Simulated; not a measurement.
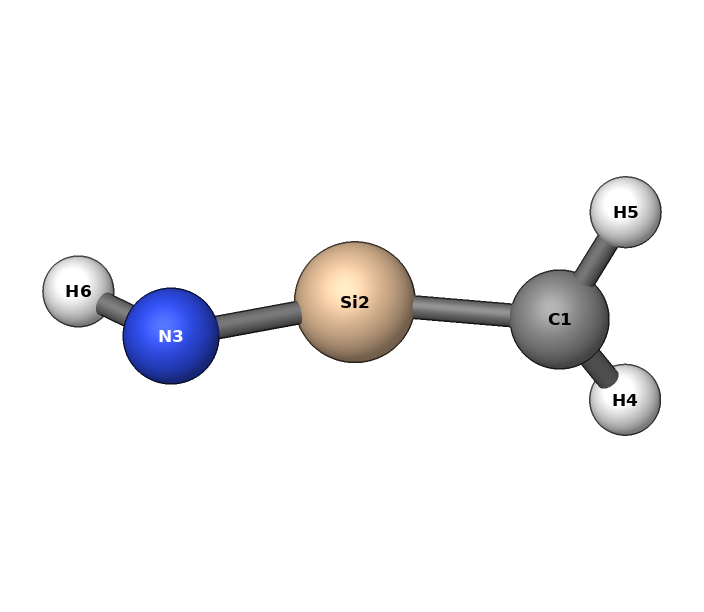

The questions are on Mulliken charges. The computed structure is the end point of a PBE-D4/def2-SVP optimisation. No frequency run is at hand to confirm it as a minimum. Level of theory: RKS PBE-D4/def2-SVP.

Which atom carries the highest charge (most positive or least negative)?

Si2 (0.37 e).

And the lowest?

C1 (−0.36 e).

Give the Mulliken charges atom by atom.

```tsv
atom	value (e)
C1	−0.36
Si2	0.37
N3	−0.33
H4	0.09
H5	0.09
H6	0.14
```

Mulliken values depend strongly on the basis set and can even reverse the polarity of a bond.

The run behind this (6 atoms in its input) needed 8 s of wall time on 2 threads of Arm Neoverse V2. The host was shared with other jobs. The program was a development build.
